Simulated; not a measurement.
# EuPtSi3: the cost of one run

Computed with an electronic-structure code (DFT PBE+U (U_eff = 6 eV on Eu 4f), scalar-relativistic, plane waves, PAW, unless a step's input says otherwise).

## (1) The starting structure

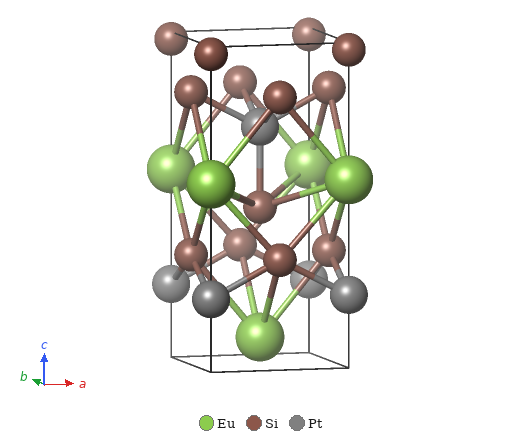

Start, viewed slightly off an axis; europium green, silicon brown, platinum grey. Atoms on the faces are drawn again on the opposite ones. The cell drawn here is the conventional one.

As a file:

```
Eu Si Pt
1.0
    -2.16176    2.16176    4.93196
     2.16176   -2.16176    4.93196
     2.16176    2.16176   -4.93196
Eu Si Pt
1 3 1
Direct
  0.57829 0.57829 0.00000
  0.83829 0.33829 0.50000
  0.33829 0.83829 0.50000
  0.97807 0.97807 0.00000
  0.22486 0.22486 0.00000
```

This cell comes from an earlier session at PBE+U (U_eff = 6 eV on Eu 4f): 18.438 Å³/atom at 0.00 GPa, on a 14×14×14 mesh.

## (2) Coarse mesh, to find the state of the open shells

input.yaml reads:

```yaml
crystal:
  lattice:
    - [4.3235205649, 0.0, 0.0]
    - [0.0, 4.3235205649, 0.0]
    - [0.0, 0.0, 9.8639136581]
  atoms:
    - { symbol: Eu, position: [0.0, 0.0, 0.5782920126], spin: 7.0 }
    - { symbol: Si, position: [0.0, 0.5, 0.3382875194] }
    - { symbol: Si, position: [0.5, 0.0, 0.3382875194] }
    - { symbol: Si, position: [0.0, 0.0, 0.9780742224] }
    - { symbol: Pt, position: [0.0, 0.0, 0.2248557261] }
    - { symbol: Eu, position: [0.5, 0.5, 1.0782920126], spin: 7.0 }
    - { symbol: Si, position: [0.5, 1.0, 0.8382875194] }
    - { symbol: Si, position: [1.0, 0.5, 0.8382875194] }
    - { symbol: Si, position: [0.5, 0.5, 1.4780742224] }
    - { symbol: Pt, position: [0.5, 0.5, 0.7248557261] }
basis:
  ecutwfc: 420
  ecutrho_ratio: 4
kpoints:
  mp_grid: { grid: [3, 3, 2] }
hamiltonian:
  xc: pbe
  hubbard: { sites: [{ species: Eu, l: f, u_eff: 6.0 }] }
scf:
  occupations: { method: gaussian, width: 0.05 }
output:
  forces: true
  stress: true
  eigenvalues: true
  populations: true
  hubbard: { sites: [{ species: Eu, l: f }] }
magnetization:
  spin_polarized: true
```

The run is started by

```
$ dft run input.yaml --threads 4 --pin off --max-ram 10240MiB --backend cpu --events-out ev --progress --plain --runs-dir out
```

What time and memory should one allow on 4 threads of AMD EPYC (Zen 3), shared host?

About 64 s, with a peak of 0.73 GiB.
